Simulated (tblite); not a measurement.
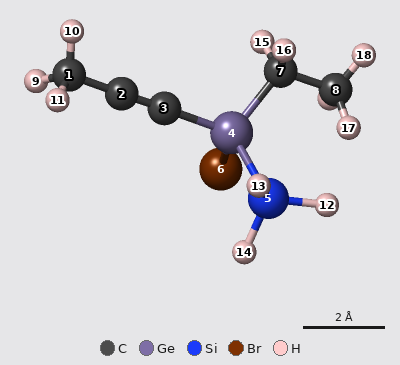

This is the input geometry for a relaxation of C5H11BrGeSi. Style: ball-and-stick. Shown at a tilt.

Level of theory: GFN2-xTB geometry optimisation, gas phase (tblite 0.8.0).

```xyz
19

C     4.1461   -0.3359   -0.2099
C     2.6730   -0.1785   -0.3559
C     1.4771   -0.0608   -0.4645
Ge   -0.4104    0.1431   -0.6549
Si   -1.0523    2.2654   -0.0327
Br   -1.0832   -0.2025   -2.8663
C    -1.3303   -1.2378    0.3924
C    -2.8416   -1.0590    0.3076
H     4.5986   -0.6244   -1.2002
H     4.3742   -1.1032    0.5652
H     4.6069    0.6410    0.0502
H    -2.5022    2.3196    0.2565
H    -0.2734    2.7191    1.1308
H    -0.8596    3.2086   -1.1773
H    -1.0425   -2.2397    0.0059
H    -0.9703   -1.1632    1.4385
H    -3.1199    0.0310    0.3882
H    -3.2732   -1.6735    1.1312
H    -3.1269   -1.4400   -0.6972
```

Question: Where does the relaxation end?

Answer: The atom that moves furthest after the best rigid fit is H17 (0.49 Å). By element the largest moves are H 0.49 Å, Br 0.28 Å, Si 0.25 Å, Ge 0.16 Å, C 0.15 Å. Among the contacts that change: Ge4–Si5 2.303 → 2.384 Å, Ge4–C7 1.962 → 2.014 Å, C1–C2 1.489 → 1.446 Å, C1–H9 1.126 → 1.090 Å. Bond angles that change, for instance: C3–Ge4–Br6 111.3° → 102.0°, Si5–Ge4–C7 111.9° → 120.0°, H12–Si5–H14 104.6° → 110.0°. The energy falls by 35.7 kJ/mol in 66 geometry steps. The run took 1.2 s on 1 thread of Arm Neoverse N1, with other jobs on the host.

History of the run:

```json
{"step": "0", "E − E(0), kJ/mol": "0.00"}
{"step": "1", "E − E(0), kJ/mol": "-12.05"}
{"step": "2", "E − E(0), kJ/mol": "-15.10"}
{"step": "3", "E − E(0), kJ/mol": "-23.21"}
{"step": "4", "E − E(0), kJ/mol": "-24.47"}
{"step": "5", "E − E(0), kJ/mol": "-27.09"}
{"step": "6", "E − E(0), kJ/mol": "-27.67"}
{"step": "7", "E − E(0), kJ/mol": "-28.68"}
{"step": "8", "E − E(0), kJ/mol": "-29.34"}
{"step": "9", "E − E(0), kJ/mol": "-29.93"}
{"step": "10", "E − E(0), kJ/mol": "-30.30"}
{"step": "13", "E − E(0), kJ/mol": "-31.35"}
{"step": "16", "E − E(0), kJ/mol": "-32.08"}
{"step": "19", "E − E(0), kJ/mol": "-32.63"}
{"step": "22", "E − E(0), kJ/mol": "-33.04"}
{"step": "25", "E − E(0), kJ/mol": "-33.57"}
{"step": "28", "E − E(0), kJ/mol": "-33.94"}
{"step": "31", "E − E(0), kJ/mol": "-34.48"}
{"step": "34", "E − E(0), kJ/mol": "-34.83"}
{"step": "37", "E − E(0), kJ/mol": "-35.02"}
{"step": "39", "E − E(0), kJ/mol": "-35.11"}
{"step": "42", "E − E(0), kJ/mol": "-35.21"}
{"step": "45", "E − E(0), kJ/mol": "-35.34"}
{"step": "48", "E − E(0), kJ/mol": "-35.42"}
{"step": "51", "E − E(0), kJ/mol": "-35.54"}
{"step": "54", "E − E(0), kJ/mol": "-35.63"}
{"step": "57", "E − E(0), kJ/mol": "-35.67"}
{"step": "60", "E − E(0), kJ/mol": "-35.68"}
{"step": "63", "E − E(0), kJ/mol": "-35.69"}
{"step": "66", "E − E(0), kJ/mol": "-35.70"}
```

The structure at the end:

```xyz
19

C     4.0994   -0.3631   -0.2662
C     2.6664   -0.1886   -0.3427
C     1.4694   -0.0466   -0.3945
Ge   -0.4201    0.2425   -0.5356
Si   -1.0472    2.5015   -0.1039
Br   -0.8233   -0.2609   -2.7880
C    -1.3286   -1.2614    0.4492
C    -2.8435   -1.2094    0.3222
H     4.4839   -0.6814   -1.2348
H     4.3439   -1.1204    0.4785
H     4.5739    0.5775    0.0139
H    -2.4796    2.5524    0.1846
H    -0.2891    2.9463    1.0628
H    -0.7417    3.3305   -1.2659
H    -0.9540   -2.2115    0.0616
H    -1.0350   -1.2049    1.4988
H    -3.2379   -0.2833    0.7410
H    -3.3036   -2.0435    0.8506
H    -3.1431   -1.2664   -0.7241
```

The end point in the same view:

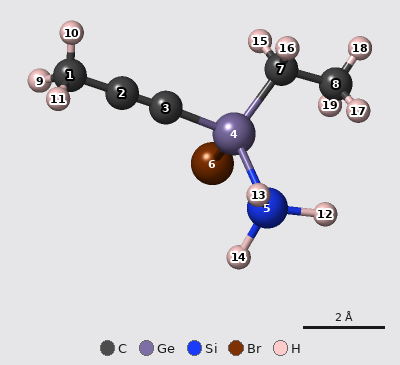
